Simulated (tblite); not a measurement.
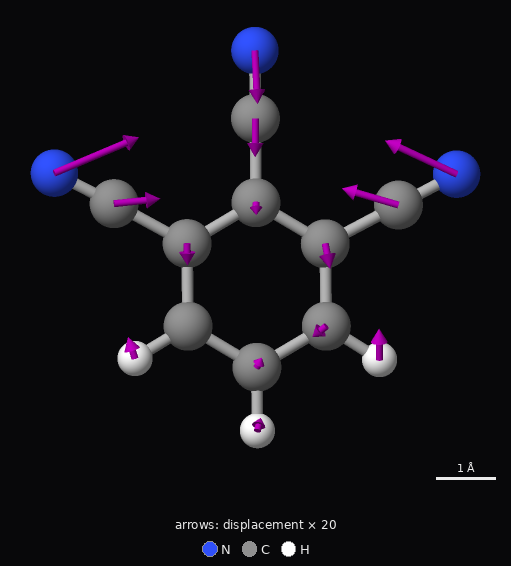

This is a relaxation of C$_{9}$H$_{3}$N$_{3}$. The starting structure is drawn; purple arrows show the displacements, 20 times their true length. The two geometries are superimposed by the best rigid fit.

The picture is a ball-and-stick view, seen at a tilt.

Level of theory: GFN2-xTB geometry optimisation, gas phase in tblite 0.8.0. 

Question: Atoms of which element are displaced furthest, and by how much?

Answer: Nitrogen: up to 0.081 Å, against 0.050 Å for carbon.

Question: Describe the change and its energy.

Answer: After 27 geometry steps the energy has fallen by 0.114 eV. The largest move after the best rigid fit is that of an N atom, 0.081 Å. Largest moves by element: N 0.081 Å, C 0.050 Å, H 0.028 Å. Among the contacts that change: C–C 1.440 → 1.417 Å, C–C 1.405 → 1.385 Å, C–N 1.164 → 1.145 Å, C–H 1.091 → 1.079 Å. Bond angles that change, for instance: C–C–C 117.1° → 120.0°, C–C–C 122.5° → 120.0°, C–C–H 121.5° → 119.2°. Cost: 0.1 s on 2 threads of AMD EPYC 9R45, on a shared host.
